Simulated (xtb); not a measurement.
Energy and gradient calculation of Si2H4SCl

Si2H4SCl, multiplicity 2, SMILES [SiH2]S[SiH2]Cl, computed with GFN1-xTB (xtb 6.7.1).

The geometry comes from this level: PBE0-D4/def2-TZVP.

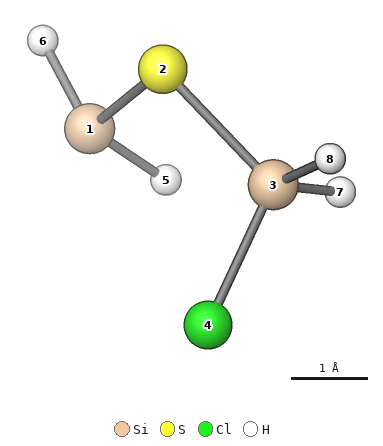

*The input geometry (ball-and-stick view, seen at a tilt; atoms are numbered from 1 in the order of the input).*

Bond lengths as drawn: Cl–Si 2.05 Å, H–Si 1.48 to 1.49 Å and S–Si 2.12 to 2.14 Å.

### Input (coord)
```
$coord angs
    -0.8300000     1.6472000     0.1456000  Si
     0.9769000     0.7230000     0.8226000  S
     0.6140000    -1.2379000     0.0966000  Si
    -1.1073000    -2.0387000     0.8792000  Cl
    -1.2425000     1.0524000    -1.1584000  H
    -0.5317000     3.0984000     0.0015000  H
     0.4527000    -1.2369000    -1.3733000  H
     1.7601000    -2.0646000     0.5303000  H
$end
```

Hardware: 1 thread of Intel Xeon @ 2.90GHz (Ice Lake), 360 GiB of memory available, shared host.

Run as:
```bash
xtb --uhf 1 --json --grad --gfn 1 -- coord > xtb.out 2> xtb.err
```

### Output
```
* xtb version 6.7.1
   ID    Z sym.   atoms
    1   14 Si     1, 3
    2   16 S      2
    3   17 Cl     4
    4    1 H      5-8

           -------------------------------------------------
          |                Calculation Setup                |
           -------------------------------------------------

          program call               : xtb --uhf 1 --json --grad --gfn 1 -- coord
          coordinate file            : coord
          omp threads                :                     1

           -------------------------------------------------
          |                 G F N 1 - x T B                 |
           -------------------------------------------------

      * Hamiltonian:
        H0-scaling (s, p, d)           1.850000    2.250000    2.000000
        zeta-weighting                 0.000000
      * Dispersion:
        s8                             2.400000
        a1                             0.630000
        a2                             5.000000
        s9                             0.000000
      * Repulsion:
        kExp                           1.500000
        rExp                           1.000000
      * Coulomb:
        alpha                          2.000000
        third order                    atomic
        anisotropic                    false
      * Halogen bond correction:
        rad-scale                      1.300000
        damping                        0.440000

          ...................................................
          :                      SETUP                      :
          :.................................................:
          :  # basis functions                  48          :
          :  # atomic orbitals                  44          :
          :  # shells                           20          :
          :  # electrons                        25          :
          :  # halogen bonds                     1          :
          :  max. iterations                   250          :
          :  Hamiltonian                  GFN1-xTB          :
          :  restarted?                      false          :
          :  GBSA solvation                  false          :
          :  PC potential                    false          :
          :  electronic temp.          300.0000000     K    :
          :  accuracy                    1.0000000          :
          :  -> integral cutoff          0.2500000E+02      :
          :  -> integral neglect         0.1000000E-07      :
          :  -> SCF convergence          0.1000000E-05 Eh   :
          :  -> wf. convergence          0.2000000E-04 e    :
          :  Broyden damping             0.4000000          :
          :  net charge                          0          :
          :  unpaired electrons                  1          :
          ...................................................

 iter      E             dE          RMSdq      gap      omega  full diag
   1    -13.9335029 -0.139335E+02  0.566E+00    3.31       0.0  T
   2    -13.9546752 -0.211723E-01  0.329E+00    3.21       1.0  T
   3    -13.9485185  0.615669E-02  0.133E+00    3.16       1.0  T
   4    -13.9604504 -0.119319E-01  0.236E-01    3.16       1.0  T
   5    -13.9605480 -0.976104E-04  0.395E-02    3.17       1.0  T
   6    -13.9605524 -0.432015E-05  0.113E-02    3.17       3.1  T
   7    -13.9605527 -0.327577E-06  0.484E-03    3.17       7.3  T
   8    -13.9605527 -0.913678E-08  0.280E-03    3.17      12.6  T
   9    -13.9605528 -0.700830E-07  0.152E-04    3.17     232.0  T
  10    -13.9605528 -0.120481E-09  0.263E-05    3.17    1346.8  T

   *** convergence criteria satisfied after 10 iterations ***

         #    Occupation            Energy/Eh            Energy/eV
      -------------------------------------------------------------
         1        2.0000           -0.9139646             -24.8702
       ...           ...                  ...                  ...
         7        2.0000           -0.4887569             -13.2998
         8        2.0000           -0.4681894             -12.7401
         9        2.0000           -0.4644061             -12.6371
        10        2.0000           -0.4533284             -12.3357
        11        2.0000           -0.4429247             -12.0526
        12        2.0000           -0.4351490             -11.8410
        13        1.0000           -0.3168339              -8.6215 (HOMO)
        14                         -0.2002786              -5.4499 (LUMO)
        15                         -0.1903936              -5.1809
        16                         -0.1788459              -4.8666
        17                         -0.1632080              -4.4411
        18                         -0.1460718              -3.9748
       ...                                ...                  ...
        44                          1.4888221              40.5129
      -------------------------------------------------------------
                  HL-Gap            0.1165553 Eh            3.1716 eV
             Fermi-level           -0.3172738 Eh           -8.6335 eV

 SCC (total)                   0 d,  0 h,  0 min,  0.020 sec
 SCC setup                      ...        0 min,  0.000 sec (  0.492%)
 Dispersion                     ...        0 min,  0.000 sec (  0.196%)
 classical contributions        ...        0 min,  0.000 sec (  0.109%)
 integral evaluation            ...        0 min,  0.003 sec ( 16.103%)
 iterations                     ...        0 min,  0.005 sec ( 26.116%)
 molecular gradient             ...        0 min,  0.011 sec ( 54.912%)
 printout                       ...        0 min,  0.000 sec (  1.985%)

         :::::::::::::::::::::::::::::::::::::::::::::::::::::
         ::                     SUMMARY                     ::
         :::::::::::::::::::::::::::::::::::::::::::::::::::::
         :: total energy             -13.900744730867 Eh    ::
         :: gradient norm              0.027660988046 Eh/a0 ::
         :: HOMO-LUMO gap              3.171630637488 eV    ::
         ::.................................................::
         :: SCC energy               -13.960552770003 Eh    ::
         :: -> electrostatic           0.004993341448 Eh    ::
         :: repulsion energy           0.063842857689 Eh    ::
         :: dispersion energy         -0.004034818554 Eh    ::
         :: halogen bond corr.         0.000000000000 Eh    ::
         :: add. restraining           0.000000000000 Eh    ::
         :: total charge              -0.000000000000 e     ::
         :::::::::::::::::::::::::::::::::::::::::::::::::::::

           -------------------------------------------------
          |                Property Printout                |
           -------------------------------------------------

    * Orbital Energies and Occupations

         #    Occupation            Energy/Eh            Energy/eV
      -------------------------------------------------------------
         1        2.0000           -0.9139646             -24.8702
         2        2.0000           -0.8541313             -23.2421
         3        2.0000           -0.6071007             -16.5201
         4        2.0000           -0.6014436             -16.3661
         5        2.0000           -0.4926000             -13.4043
         6        2.0000           -0.4919306             -13.3861
         7        2.0000           -0.4887569             -13.2998
         8        2.0000           -0.4681894             -12.7401
         9        2.0000           -0.4644061             -12.6371
        10        2.0000           -0.4533284             -12.3357
        11        2.0000           -0.4429247             -12.0526
        12        2.0000           -0.4351490             -11.8410
        13        1.0000           -0.3168339              -8.6215 (HOMO)
        14                         -0.2002786              -5.4499 (LUMO)
        15                         -0.1903936              -5.1809
        16                         -0.1788459              -4.8666
        17                         -0.1632080              -4.4411
        18                         -0.1460718              -3.9748
        19                         -0.1136634              -3.0929
        20                         -0.0923698              -2.5135
        21                         -0.0700752              -1.9068
        22                         -0.0635683              -1.7298
        23                         -0.0603416              -1.6420
        24                         -0.0551055              -1.4995
       ...                                ...                  ...
        44                          1.4888221              40.5129
      -------------------------------------------------------------
                  HL-Gap            0.1165553 Eh            3.1716 eV
             Fermi-level           -0.3172738 Eh           -8.6335 eV

  Mulliken/CM5 charges         n(s)   n(p)   n(d)
     1Si    0.19228  0.00910   1.403  1.877  0.527
     2S    -0.15047 -0.10481   1.873  4.281 -0.004
     3Si    0.32689  0.09525   1.188  1.617  0.868
     4Cl   -0.11336 -0.07182   1.891  5.231 -0.008
     5H    -0.06498  0.01565   1.065  0.000  0.000
     6H    -0.06236  0.01780   1.062  0.000  0.000
     7H    -0.06464  0.01890   1.065  0.000  0.000
     8H    -0.06336  0.01993   1.063  0.000  0.000

Wiberg/Mayer (AO) data.
largest (>0.10) Wiberg bond orders for each atom

 ---------------------------------------------------------------------------
     #   Z sym  total        # sym  WBO       # sym  WBO       # sym  WBO
 ---------------------------------------------------------------------------
     1  14 Si   3.378 --     2 S    1.281     6 H    0.945     5 H    0.937
                             3 Si   0.185
     2  16 S    2.596 --     1 Si   1.281     3 Si   1.196
     3  14 Si   4.625 --     4 Cl   1.375     2 S    1.196     8 H    0.926
                             7 H    0.923     1 Si   0.185
     4  17 Cl   1.455 --     3 Si   1.375
     5   1 H    1.005 --     1 Si   0.937
     6   1 H    1.007 --     1 Si   0.945
     7   1 H    0.991 --     3 Si   0.923
     8   1 H    0.993 --     3 Si   0.926
 ---------------------------------------------------------------------------

Topologies differ in total number of bonds
Writing topology from bond orders to xtbtopo.mol

 dipole moment from electron density (au)
     X       Y       Z
   0.1131   0.0532  -0.3453  total (Debye):    0.933

           -------------------------------------------------
          | TOTAL ENERGY              -13.900744730867 Eh   |
          | GRADIENT NORM               0.027660988046 Eh/α |
          | HOMO-LUMO GAP               3.171630637488 eV   |
           -------------------------------------------------

------------------------------------------------------------------------
------------------------------------------------------------------------
 total:
 *  cpu-time:     0 d,  0 h,  0 min,  0.033 sec
 * ratio c/w:     1.000 speedup
 SCF:
 *  cpu-time:     0 d,  0 h,  0 min,  0.020 sec
 * ratio c/w:     1.000 speedup
```

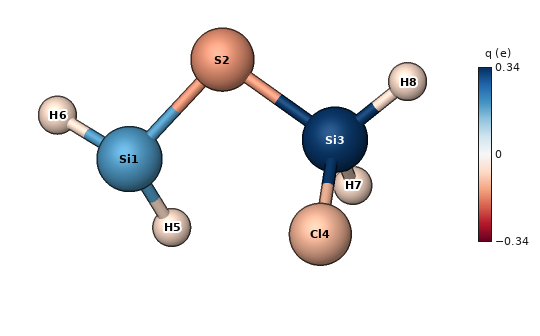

*Mulliken charges, as the colour of each atom (ball-and-stick view, seen at a tilt; atoms are numbered from 1 in the order of the input).*

By element: Si +0.19 to +0.33, S −0.15, Cl −0.11 and H −0.06 e.

### Results in brief

- outcome: converged
- electrons treated: 25
- total energy: −13.900745 hartree
- dispersion energy: −0.004035 hartree
- basis functions: 48
- largest force: 0.677 eV/Å
- dipole moment: 0.93 D
- peak memory: 0.069 GiB
